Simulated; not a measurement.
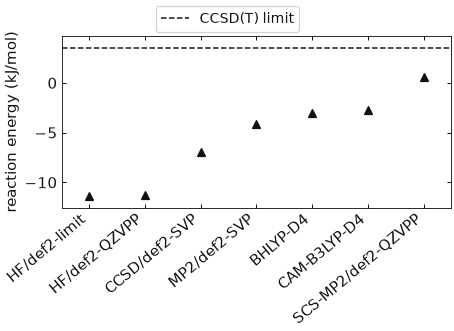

Electronic reaction energy of CH₆B₂GeO ([GeH3][CH]1BOB1) + GeNH₅ ([NH2][GeH3]) → Ge₂NH₇ ([GeH3][NH][GeH3]) + CH₄B₂O (B1CBO1) (SMILES in brackets) at several levels (functionals in def2-TZVPP unless a basis is named), isolated molecules at PBE0-D4 triple-zeta geometries, minima by their frequencies, no zero-point or thermal terms. The line is frozen-core CCSD(T) at the basis limit (MP2 extrapolated from triple and quadruple zeta, plus CCSD(T) less MP2 in a smaller set). The distance of CCSD/def2-SVP, MP2/def2-SVP and SCS-MP2/def2-QZVPP to the limit includes basis error.

Q: Which level comes closest to the line (CCSD(T) limit), and which misses most?

A: Closest SCS-MP2/def2-QZVPP (0.6 kJ/mol), against 3.5 kJ/mol; farthest HF/def2-limit (−11.3 kJ/mol).

Q: What do zero-point energy and temperature add?

A: Zero-point change −2.5 kJ/mol; at 298.15 K and 1 bar the CCSD(T) limit plus thermal terms gives an enthalpy of reaction of 1.0 and a free energy of −1.2 kJ/mol (harmonic PBE0-D4 modes, ideal gas).

Note: no scalar relativity up to krypton; outer-core shells are correlated without core-valence functions, which makes the correlated values less sure.
